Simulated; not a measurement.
**Run report: BH₃Cl, molecular dynamics (part 1 of 4)**

BH₃Cl, multiplicity 2, computed with UKS B3LYP-D4/6-31G*.

It belongs to a series of runs on one base structure; here: dynamics from the highest image of the converged band. Figures and captions count atoms from 1; the log counts them from 0 in places.

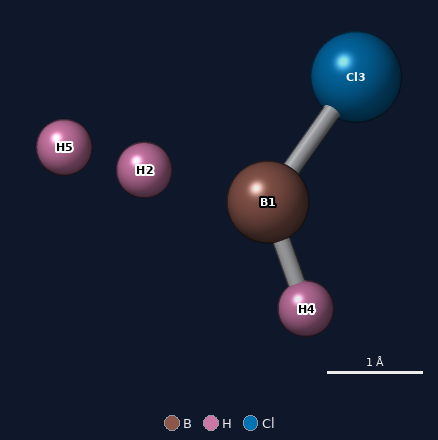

Figure 1. The starting structure (ball-and-stick view, seen at a tilt; atoms are numbered from 1 in the order of the input). Bond lengths as drawn: B–Cl 1.74 Å and B–H 1.19 Å.

### Input
```yaml
crystal:
  periodic: [false, false, false]
  atoms:
    - { symbol: B, position_ang: [0.000685, -0.000547, -0.035273] }
    - { symbol: H, position_ang: [0.011851, -0.000995, 1.439582] }
    - { symbol: Cl, position_ang: [1.543329, 0.000281, -0.831338] }
    - { symbol: H, position_ang: [-1.016966, 0.000454, -0.65532] }
    - { symbol: H, position_ang: [0.041401, 0.000807, 2.397349] }
magnetization:
  spin_polarized: true
  initial_magnetization: 1
basis:
  gaussian: { orbitals: "6-31G*" }
hamiltonian:
  xc: b3lyp
  dispersion: d4
md:
  timestep: 0.5
  n_steps: 200
  ensemble: nve
  temperature: 300.0
  initial_velocities: maxwell_boltzmann
  seed: 11183
```

Hardware: 1 thread of Intel Xeon (Granite Rapids), 32 GiB of memory available, shared host.

Launch command:
```bash
dft run input.yaml --threads 1 --pin off --max-ram 2048MiB --backend cpu --events-out ev --progress --plain --runs-dir out
```

### Log
```
Engine: dft, x86_64-unknown-linux-gnu
Functional definition: B3LYP
  parameter a0 = 0.2
  parameter ax = 0.72
  parameter ac = 0.81
  exchange = (1 - a0 - ax)*slater_x + ax*b88_x + a0*exact_x
  correlation = (1 - ac)*vwn_rpa_c + ac*lyp_c
455 factors; integrals over basis functions are off by at most 6.9e-4 eV
mean field evaluation 1: about -13245.0030 eV, gradient 5.9e0 eV
mean field evaluation 2: about -13245.2862 eV, gradient 2.6e0 eV
mean field evaluation 4: about -13245.3323 eV, gradient 4.9e-1 eV
mean field evaluation 8: about -13245.3387 eV, gradient 8.9e-3 eV
mean field evaluation 16: about -13244.2378 eV, gradient 5.6e0 eV
mean field -13245.33872202 eV, -486.7572200213 hartree, gradient 3.4e-5 eV, S^2 0.757395; 2 other end points of the search recorded, 0 dependent functions left out
the calculation of the forces begins
reference -13245.33892095 eV, -486.7572273317 hartree; 13, 12 occupied and 27, 28 virtual orbitals, 455 factors
md step     0: t =     0.00 fs  T =   300.0 K  F+E_penalty+E_count = -13245.44586442 eV  E_kin = 0.116334 eV  conserved = -13245.32953042 eV  (34 SCF iters)
these checks for a lower state are left out or cut short: starts, cluster_reference, orbital_swaps, neighbouring_geometries, increment
455 factors; integrals over basis functions are off by at most 6.9e-4 eV
mean field -13245.33396572 eV, -486.7570452302 hartree, gradient 8.4e-6 eV, S^2 0.757500; 0 other end points of the search recorded, 0 dependent functions left out
the calculation of the forces begins
reference -13245.33416517 eV, -486.7570525600 hartree; 13, 12 occupied and 27, 28 virtual orbitals, 455 factors
md step     1: t =     0.50 fs  T =   290.8 K  F+E_penalty+E_count = -13245.44222826 eV  E_kin = 0.112773 eV  conserved = -13245.32945489 eV  (27 SCF iters, 3 dispersion substeps)
[... from here on the SCF iterations and repeated set-up lines of each step are left out, up to the last step ...]
md step     2: t =     1.00 fs  T =   265.6 K  F+E_penalty+E_count = -13245.43228706 eV  E_kin = 0.102975 eV  conserved = -13245.32931187 eV  (26 SCF iters, 3 dispersion substeps)
md step     3: t =     1.50 fs  T =   229.6 K  F+E_penalty+E_count = -13245.41817185 eV  E_kin = 0.089032 eV  conserved = -13245.32914034 eV  (26 SCF iters, 3 dispersion substeps)
md step     4: t =     2.00 fs  T =   189.6 K  F+E_penalty+E_count = -13245.40251631 eV  E_kin = 0.073542 eV  conserved = -13245.32897401 eV  (26 SCF iters, 3 dispersion substeps)
md step     5: t =     2.50 fs  T =   152.4 K  F+E_penalty+E_count = -13245.38792388 eV  E_kin = 0.059087 eV  conserved = -13245.32883689 eV  (26 SCF iters, 3 dispersion substeps)
md step     6: t =     3.00 fs  T =   123.3 K  F+E_penalty+E_count = -13245.37656908 eV  E_kin = 0.047825 eV  conserved = -13245.32874412 eV  (26 SCF iters, 3 dispersion substeps)
md step     7: t =     3.50 fs  T =   106.3 K  F+E_penalty+E_count = -13245.36993655 eV  E_kin = 0.041233 eV  conserved = -13245.32870374 eV  (26 SCF iters, 3 dispersion substeps)
md step     8: t =     4.00 fs  T =   103.0 K  F+E_penalty+E_count = -13245.36867713 eV  E_kin = 0.039959 eV  conserved = -13245.32871860 eV  (26 SCF iters, 3 dispersion substeps)
md step     9: t =     4.50 fs  T =   112.9 K  F+E_penalty+E_count = -13245.37255728 eV  E_kin = 0.043770 eV  conserved = -13245.32878683 eV  (26 SCF iters, 3 dispersion substeps)
md step    10: t =     5.00 fs  T =   133.0 K  F+E_penalty+E_count = -13245.38049435 eV  E_kin = 0.051593 eV  conserved = -13245.32890097 eV  (26 SCF iters, 3 dispersion substeps)
md step    11: t =     5.50 fs  T =   159.0 K  F+E_penalty+E_count = -13245.39068863 eV  E_kin = 0.061643 eV  conserved = -13245.32904613 eV  (27 SCF iters, 3 dispersion substeps)
md step    12: t =     6.00 fs  T =   184.8 K  F+E_penalty+E_count = -13245.40087482 eV  E_kin = 0.071677 eV  conserved = -13245.32919801 eV  (27 SCF iters, 3 dispersion substeps)
md step    13: t =     6.50 fs  T =   204.7 K  F+E_penalty+E_count = -13245.40870685 eV  E_kin = 0.079383 eV  conserved = -13245.32932430 eV  (27 SCF iters, 3 dispersion substeps)
md step    14: t =     7.00 fs  T =   213.6 K  F+E_penalty+E_count = -13245.41223722 eV  E_kin = 0.082846 eV  conserved = -13245.32939074 eV  (29 SCF iters, 3 dispersion substeps)
md step    15: t =     7.50 fs  T =   208.9 K  F+E_penalty+E_count = -13245.41037291 eV  E_kin = 0.081000 eV  conserved = -13245.32937241 eV  (29 SCF iters, 3 dispersion substeps)
md step    16: t =     8.00 fs  T =   190.7 K  F+E_penalty+E_count = -13245.40320734 eV  E_kin = 0.073946 eV  conserved = -13245.32926156 eV  (31 SCF iters, 3 dispersion substeps)
md step    17: t =     8.50 fs  T =   163.5 K  F+E_penalty+E_count = -13245.39247366 eV  E_kin = 0.063400 eV  conserved = -13245.32907331 eV  (31 SCF iters, 3 dispersion substeps)
md step    18: t =     9.00 fs  T =   137.6 K  F+E_penalty+E_count = -13245.38223514 eV  E_kin = 0.053353 eV  conserved = -13245.32888225 eV  (31 SCF iters, 3 dispersion substeps)
md step    19: t =     9.50 fs  T =   125.3 K  F+E_penalty+E_count = -13245.37741003 eV  E_kin = 0.048594 eV  conserved = -13245.32881556 eV  (31 SCF iters, 3 dispersion substeps)
md step    20: t =    10.00 fs  T =   130.7 K  F+E_penalty+E_count = -13245.37960189 eV  E_kin = 0.050697 eV  conserved = -13245.32890501 eV  (32 SCF iters, 3 dispersion substeps)
md step    21: t =    10.50 fs  T =   149.5 K  F+E_penalty+E_count = -13245.38703514 eV  E_kin = 0.057965 eV  conserved = -13245.32907003 eV  (32 SCF iters, 3 dispersion substeps)
md step    22: t =    11.00 fs  T =   174.8 K  F+E_penalty+E_count = -13245.39698828 eV  E_kin = 0.067793 eV  conserved = -13245.32919570 eV  (32 SCF iters, 3 dispersion substeps)
md step    23: t =    11.50 fs  T =   201.9 K  F+E_penalty+E_count = -13245.40751376 eV  E_kin = 0.078296 eV  conserved = -13245.32921770 eV  (39 SCF iters, 3 dispersion substeps)
md step    24: t =    12.00 fs  T =   229.5 K  F+E_penalty+E_count = -13245.41816231 eV  E_kin = 0.088984 eV  conserved = -13245.32917794 eV  (29 SCF iters, 3 dispersion substeps)
md step    25: t =    12.50 fs  T =   258.2 K  F+E_penalty+E_count = -13245.42930168 eV  E_kin = 0.100122 eV  conserved = -13245.32917941 eV  (28 SCF iters, 3 dispersion substeps)
md step    26: t =    13.00 fs  T =   287.3 K  F+E_penalty+E_count = -13245.44066467 eV  E_kin = 0.111393 eV  conserved = -13245.32927200 eV  (27 SCF iters, 3 dispersion substeps)
md step    27: t =    13.50 fs  T =   312.8 K  F+E_penalty+E_count = -13245.45067942 eV  E_kin = 0.121281 eV  conserved = -13245.32939802 eV  (26 SCF iters, 3 dispersion substeps)
md step    28: t =    14.00 fs  T =   329.7 K  F+E_penalty+E_count = -13245.45732566 eV  E_kin = 0.127870 eV  conserved = -13245.32945547 eV  (26 SCF iters, 3 dispersion substeps)
md step    29: t =    14.50 fs  T =   335.9 K  F+E_penalty+E_count = -13245.45965555 eV  E_kin = 0.130264 eV  conserved = -13245.32939122 eV  (25 SCF iters, 3 dispersion substeps)
md step    30: t =    15.00 fs  T =   333.7 K  F+E_penalty+E_count = -13245.45864699 eV  E_kin = 0.129417 eV  conserved = -13245.32923040 eV  (25 SCF iters, 3 dispersion substeps)
md step    31: t =    15.50 fs  T =   329.6 K  F+E_penalty+E_count = -13245.45687065 eV  E_kin = 0.127827 eV  conserved = -13245.32904327 eV  (26 SCF iters, 3 dispersion substeps)
md step    32: t =    16.00 fs  T =   331.1 K  F+E_penalty+E_count = -13245.45730669 eV  E_kin = 0.128410 eV  conserved = -13245.32889690 eV  (26 SCF iters, 3 dispersion substeps)
md step    33: t =    16.50 fs  T =   343.7 K  F+E_penalty+E_count = -13245.46209626 eV  E_kin = 0.133277 eV  conserved = -13245.32881938 eV  (27 SCF iters, 3 dispersion substeps)
md step    34: t =    17.00 fs  T =   369.6 K  F+E_penalty+E_count = -13245.47211213 eV  E_kin = 0.143305 eV  conserved = -13245.32880670 eV  (26 SCF iters, 3 dispersion substeps)
md step    35: t =    17.50 fs  T =   408.5 K  F+E_penalty+E_count = -13245.48726759 eV  E_kin = 0.158412 eV  conserved = -13245.32885534 eV  (27 SCF iters, 3 dispersion substeps)
md step    36: t =    18.00 fs  T =   458.4 K  F+E_penalty+E_count = -13245.50671793 eV  E_kin = 0.177753 eV  conserved = -13245.32896468 eV  (27 SCF iters, 3 dispersion substeps)
md step    37: t =    18.50 fs  T =   515.2 K  F+E_penalty+E_count = -13245.52892822 eV  E_kin = 0.199801 eV  conserved = -13245.32912765 eV  (27 SCF iters, 3 dispersion substeps)
md step    38: t =    19.00 fs  T =   573.9 K  F+E_penalty+E_count = -13245.55188189 eV  E_kin = 0.222531 eV  conserved = -13245.32935124 eV  (29 SCF iters, 3 dispersion substeps)
md step    39: t =    19.50 fs  T =   626.9 K  F+E_penalty+E_count = -13245.57276501 eV  E_kin = 0.243107 eV  conserved = -13245.32965824 eV  (28 SCF iters, 3 dispersion substeps)
md step    40: t =    20.00 fs  T =   663.3 K  F+E_penalty+E_count = -13245.58720899 eV  E_kin = 0.257211 eV  conserved = -13245.32999810 eV  (28 SCF iters, 3 dispersion substeps)
md step    41: t =    20.50 fs  T =   670.8 K  F+E_penalty+E_count = -13245.59029972 eV  E_kin = 0.260107 eV  conserved = -13245.33019243 eV  (28 SCF iters, 3 dispersion substeps)
md step    42: t =    21.00 fs  T =   644.2 K  F+E_penalty+E_count = -13245.57981370 eV  E_kin = 0.249826 eV  conserved = -13245.32998780 eV  (27 SCF iters, 3 dispersion substeps)
md step    43: t =    21.50 fs  T =   595.0 K  F+E_penalty+E_count = -13245.55998470 eV  E_kin = 0.230725 eV  conserved = -13245.32926012 eV  (27 SCF iters, 3 dispersion substeps)
md step    44: t =    22.00 fs  T =   552.9 K  F+E_penalty+E_count = -13245.54273386 eV  E_kin = 0.214400 eV  conserved = -13245.32833393 eV  (27 SCF iters, 3 dispersion substeps)
md step    45: t =    22.50 fs  T =   552.7 K  F+E_penalty+E_count = -13245.54226357 eV  E_kin = 0.214314 eV  conserved = -13245.32794907 eV  (25 SCF iters, 3 dispersion substeps)
md step    46: t =    23.00 fs  T =   607.8 K  F+E_penalty+E_count = -13245.56423977 eV  E_kin = 0.235708 eV  conserved = -13245.32853130 eV  (26 SCF iters, 3 dispersion substeps)
md step    47: t =    23.50 fs  T =   696.9 K  F+E_penalty+E_count = -13245.59987335 eV  E_kin = 0.270246 eV  conserved = -13245.32962777 eV  (25 SCF iters, 3 dispersion substeps)
md step    48: t =    24.00 fs  T =   778.7 K  F+E_penalty+E_count = -13245.63240373 eV  E_kin = 0.301981 eV  conserved = -13245.33042322 eV  (28 SCF iters, 3 dispersion substeps)
md step    49: t =    24.50 fs  T =   821.4 K  F+E_penalty+E_count = -13245.64904534 eV  E_kin = 0.318508 eV  conserved = -13245.33053739 eV  (28 SCF iters, 3 dispersion substeps)
md step    50: t =    25.00 fs  T =   817.6 K  F+E_penalty+E_count = -13245.64716506 eV  E_kin = 0.317046 eV  conserved = -13245.33011883 eV  (28 SCF iters, 3 dispersion substeps)
md step    51: t =    25.50 fs  T =   781.6 K  F+E_penalty+E_count = -13245.63258253 eV  E_kin = 0.303083 eV  conserved = -13245.32949989 eV  (28 SCF iters, 3 dispersion substeps)
md step    52: t =    26.00 fs  T =   736.5 K  F+E_penalty+E_count = -13245.61455590 eV  E_kin = 0.285611 eV  conserved = -13245.32894488 eV  (27 SCF iters, 3 dispersion substeps)
md step    53: t =    26.50 fs  T =   703.7 K  F+E_penalty+E_count = -13245.60149457 eV  E_kin = 0.272899 eV  conserved = -13245.32859595 eV  (26 SCF iters, 3 dispersion substeps)
md step    54: t =    27.00 fs  T =   696.8 K  F+E_penalty+E_count = -13245.59872090 eV  E_kin = 0.270193 eV  conserved = -13245.32852757 eV  (26 SCF iters, 3 dispersion substeps)
md step    55: t =    27.50 fs  T =   718.4 K  F+E_penalty+E_count = -13245.60737284 eV  E_kin = 0.278588 eV  conserved = -13245.32878525 eV  (26 SCF iters, 3 dispersion substeps)
md step    56: t =    28.00 fs  T =   758.9 K  F+E_penalty+E_count = -13245.62360649 eV  E_kin = 0.294280 eV  conserved = -13245.32932655 eV  (28 SCF iters, 3 dispersion substeps)
md step    57: t =    28.50 fs  T =   797.9 K  F+E_penalty+E_count = -13245.63932341 eV  E_kin = 0.309405 eV  conserved = -13245.32991855 eV  (28 SCF iters, 3 dispersion substeps)
md step    58: t =    29.00 fs  T =   814.8 K  F+E_penalty+E_count = -13245.64610200 eV  E_kin = 0.315968 eV  conserved = -13245.33013419 eV  (27 SCF iters, 3 dispersion substeps)
md step    59: t =    29.50 fs  T =   804.9 K  F+E_penalty+E_count = -13245.64175728 eV  E_kin = 0.312135 eV  conserved = -13245.32962209 eV  (27 SCF iters, 3 dispersion substeps)
md step    60: t =    30.00 fs  T =   789.9 K  F+E_penalty+E_count = -13245.63496157 eV  E_kin = 0.306309 eV  conserved = -13245.32865240 eV  (30 SCF iters, 3 dispersion substeps)
md step    61: t =    30.50 fs  T =   805.1 K  F+E_penalty+E_count = -13245.64042826 eV  E_kin = 0.312220 eV  conserved = -13245.32820817 eV  (26 SCF iters, 3 dispersion substeps)
md step    62: t =    31.00 fs  T =   865.6 K  F+E_penalty+E_count = -13245.66458985 eV  E_kin = 0.335673 eV  conserved = -13245.32891694 eV  (26 SCF iters, 3 dispersion substeps)
md step    63: t =    31.50 fs  T =   945.8 K  F+E_penalty+E_count = -13245.69691317 eV  E_kin = 0.366758 eV  conserved = -13245.33015480 eV  (27 SCF iters, 3 dispersion substeps)
md step    64: t =    32.00 fs  T =  1000.2 K  F+E_penalty+E_count = -13245.71869562 eV  E_kin = 0.387839 eV  conserved = -13245.33085710 eV  (31 SCF iters, 3 dispersion substeps)
md step    65: t =    32.50 fs  T =  1000.4 K  F+E_penalty+E_count = -13245.71860338 eV  E_kin = 0.387951 eV  conserved = -13245.33065215 eV  (31 SCF iters, 3 dispersion substeps)
md step    66: t =    33.00 fs  T =   951.8 K  F+E_penalty+E_count = -13245.69895792 eV  E_kin = 0.369099 eV  conserved = -13245.32985843 eV  (31 SCF iters, 3 dispersion substeps)
md step    67: t =    33.50 fs  T =   883.5 K  F+E_penalty+E_count = -13245.67156707 eV  E_kin = 0.342609 eV  conserved = -13245.32895772 eV  (26 SCF iters, 3 dispersion substeps)
md step    68: t =    34.00 fs  T =   830.4 K  F+E_penalty+E_count = -13245.65029917 eV  E_kin = 0.321994 eV  conserved = -13245.32830544 eV  (26 SCF iters, 3 dispersion substeps)
md step    69: t =    34.50 fs  T =   817.9 K  F+E_penalty+E_count = -13245.64527172 eV  E_kin = 0.317173 eV  conserved = -13245.32809842 eV  (27 SCF iters, 3 dispersion substeps)
md step    70: t =    35.00 fs  T =   854.3 K  F+E_penalty+E_count = -13245.65969103 eV  E_kin = 0.331277 eV  conserved = -13245.32841415 eV  (26 SCF iters, 3 dispersion substeps)
md step    71: t =    35.50 fs  T =   927.0 K  F+E_penalty+E_count = -13245.68866870 eV  E_kin = 0.359475 eV  conserved = -13245.32919323 eV  (27 SCF iters, 3 dispersion substeps)
md step    72: t =    36.00 fs  T =  1005.9 K  F+E_penalty+E_count = -13245.72021992 eV  E_kin = 0.390060 eV  conserved = -13245.33016002 eV  (27 SCF iters, 3 dispersion substeps)
md step    73: t =    36.50 fs  T =  1054.8 K  F+E_penalty+E_count = -13245.73982479 eV  E_kin = 0.409023 eV  conserved = -13245.33080146 eV  (31 SCF iters, 3 dispersion substeps)
md step    74: t =    37.00 fs  T =  1052.0 K  F+E_penalty+E_count = -13245.73851433 eV  E_kin = 0.407934 eV  conserved = -13245.33058044 eV  (31 SCF iters, 3 dispersion substeps)
md step    75: t =    37.50 fs  T =  1008.5 K  F+E_penalty+E_count = -13245.72055973 eV  E_kin = 0.391057 eV  conserved = -13245.32950239 eV  (32 SCF iters, 3 dispersion substeps)
md step    76: t =    38.00 fs  T =   964.4 K  F+E_penalty+E_count = -13245.70246589 eV  E_kin = 0.373963 eV  conserved = -13245.32850287 eV  (27 SCF iters, 3 dispersion substeps)
md step    77: t =    38.50 fs  T =   955.0 K  F+E_penalty+E_count = -13245.69894835 eV  E_kin = 0.370341 eV  conserved = -13245.32860702 eV  (27 SCF iters, 3 dispersion substeps)
md step    78: t =    39.00 fs  T =   977.1 K  F+E_penalty+E_count = -13245.70848931 eV  E_kin = 0.378900 eV  conserved = -13245.32958941 eV  (27 SCF iters, 3 dispersion substeps)
md step    79: t =    39.50 fs  T =   995.6 K  F+E_penalty+E_count = -13245.71641339 eV  E_kin = 0.386075 eV  conserved = -13245.33033806 eV  (32 SCF iters, 3 dispersion substeps)
md step    80: t =    40.00 fs  T =   981.2 K  F+E_penalty+E_count = -13245.71074091 eV  E_kin = 0.380485 eV  conserved = -13245.33025582 eV  (31 SCF iters, 3 dispersion substeps)
md step    81: t =    40.50 fs  T =   933.7 K  F+E_penalty+E_count = -13245.69164494 eV  E_kin = 0.362065 eV  conserved = -13245.32958039 eV  (32 SCF iters, 3 dispersion substeps)
md step    82: t =    41.00 fs  T =   876.6 K  F+E_penalty+E_count = -13245.66874941 eV  E_kin = 0.339933 eV  conserved = -13245.32881676 eV  (26 SCF iters, 3 dispersion substeps)
md step    83: t =    41.50 fs  T =   838.8 K  F+E_penalty+E_count = -13245.65360372 eV  E_kin = 0.325281 eV  conserved = -13245.32832284 eV  (26 SCF iters, 3 dispersion substeps)
md step    84: t =    42.00 fs  T =   839.6 K  F+E_penalty+E_count = -13245.65384141 eV  E_kin = 0.325591 eV  conserved = -13245.32825076 eV  (27 SCF iters, 3 dispersion substeps)
md step    85: t =    42.50 fs  T =   881.8 K  F+E_penalty+E_count = -13245.67056729 eV  E_kin = 0.341941 eV  conserved = -13245.32862655 eV  (27 SCF iters, 3 dispersion substeps)
md step    86: t =    43.00 fs  T =   950.4 K  F+E_penalty+E_count = -13245.69791215 eV  E_kin = 0.368528 eV  conserved = -13245.32938440 eV  (28 SCF iters, 3 dispersion substeps)
md step    87: t =    43.50 fs  T =  1015.7 K  F+E_penalty+E_count = -13245.72418015 eV  E_kin = 0.393881 eV  conserved = -13245.33029884 eV  (32 SCF iters, 3 dispersion substeps)
md step    88: t =    44.00 fs  T =  1043.8 K  F+E_penalty+E_count = -13245.73569603 eV  E_kin = 0.404779 eV  conserved = -13245.33091680 eV  (31 SCF iters, 3 dispersion substeps)
md step    89: t =    44.50 fs  T =  1014.4 K  F+E_penalty+E_count = -13245.72405224 eV  E_kin = 0.393353 eV  conserved = -13245.33069885 eV  (31 SCF iters, 3 dispersion substeps)
md step    90: t =    45.00 fs  T =   939.6 K  F+E_penalty+E_count = -13245.69389784 eV  E_kin = 0.364339 eV  conserved = -13245.32955839 eV  (32 SCF iters, 3 dispersion substeps)
md step    91: t =    45.50 fs  T =   863.5 K  F+E_penalty+E_count = -13245.66321038 eV  E_kin = 0.334852 eV  conserved = -13245.32835858 eV  (34 SCF iters, 3 dispersion substeps)
md step    92: t =    46.00 fs  T =   830.1 K  F+E_penalty+E_count = -13245.65011275 eV  E_kin = 0.321889 eV  conserved = -13245.32822337 eV  (27 SCF iters, 3 dispersion substeps)
md step    93: t =    46.50 fs  T =   845.3 K  F+E_penalty+E_count = -13245.65691030 eV  E_kin = 0.327804 eV  conserved = -13245.32910677 eV  (27 SCF iters, 3 dispersion substeps)
md step    94: t =    47.00 fs  T =   878.5 K  F+E_penalty+E_count = -13245.67059392 eV  E_kin = 0.340648 eV  conserved = -13245.32994544 eV  (31 SCF iters, 3 dispersion substeps)
md step    95: t =    47.50 fs  T =   896.9 K  F+E_penalty+E_count = -13245.67788006 eV  E_kin = 0.347801 eV  conserved = -13245.33007860 eV  (31 SCF iters, 3 dispersion substeps)
md step    96: t =    48.00 fs  T =   892.0 K  F+E_penalty+E_count = -13245.67555709 eV  E_kin = 0.345884 eV  conserved = -13245.32967315 eV  (32 SCF iters, 3 dispersion substeps)
md step    97: t =    48.50 fs  T =   876.2 K  F+E_penalty+E_count = -13245.66894662 eV  E_kin = 0.339779 eV  conserved = -13245.32916757 eV  (27 SCF iters, 3 dispersion substeps)
md step    98: t =    49.00 fs  T =   868.1 K  F+E_penalty+E_count = -13245.66548782 eV  E_kin = 0.336638 eV  conserved = -13245.32884945 eV  (27 SCF iters, 3 dispersion substeps)
md step    99: t =    49.50 fs  T =   879.8 K  F+E_penalty+E_count = -13245.66998457 eV  E_kin = 0.341165 eV  conserved = -13245.32881940 eV  (27 SCF iters, 3 dispersion substeps)
```

The B3LYP-D4/6-31G* dynamics run behind this (5 atoms in its input) took 2.1 min on one thread of Intel Xeon 6975P-C (Granite Rapids). The machine was shared with other jobs. The program was a development build.
